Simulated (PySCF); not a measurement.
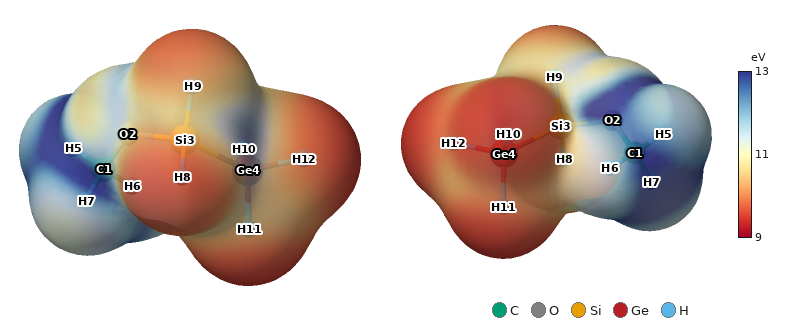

Figure. CH8GeOSi, SMILES `CO[SiH2][GeH3]`. Average local ionisation energy on the surface of electron density 0.001 a.u. (back view left, front view right).

Level of theory: B3LYP/def2-SVP (PySCF), at a geometry from GFN2-xTB. No frequency check shows the geometry to be a minimum. GFN2-xTB bond lengths at metals and heavier atoms can be off by up to 0.1 Å and shapes distorted, which carries into these values.

Coordinates in Å:

```
C1      -2.2455   -1.1466    0.1141
O2      -1.9494    0.1440   -0.3152
Si3     -0.6725    1.0556    0.0859
Ge4      1.2976   -0.2056   -0.0135
H5      -2.9718   -1.5792   -0.5752
H6      -1.3458   -1.7730    0.1258
H7      -2.6733   -1.1288    1.1199
H8      -0.8166    1.6018    1.4427
H9      -0.7858    2.0857   -0.9345
H10      1.3922   -1.2086   -1.1311
H11      1.6012   -1.0560    1.1920
H12      2.5596    0.5851   -0.1734
```

### Locate the minima of the map.

The lowest value is 9.4 eV, 1.5 Å from H11. Further minima include 9.5 eV, 1.5 Å from H8; 9.8 eV, 1.5 Å from H9; 10.7 eV, 1.8 Å from O2. For comparison, the highest occupied orbital lies at −7.6 eV.

### What volume does the surface enclose, and what is the dipole moment?

About 138 Å³; the dipole moment is 0.9 D.

Run time: 6.2 s on 1 thread of AMD EPYC 9R45 96-Core Processor (Zen 5), on a shared host, peak memory 0.51 GiB.
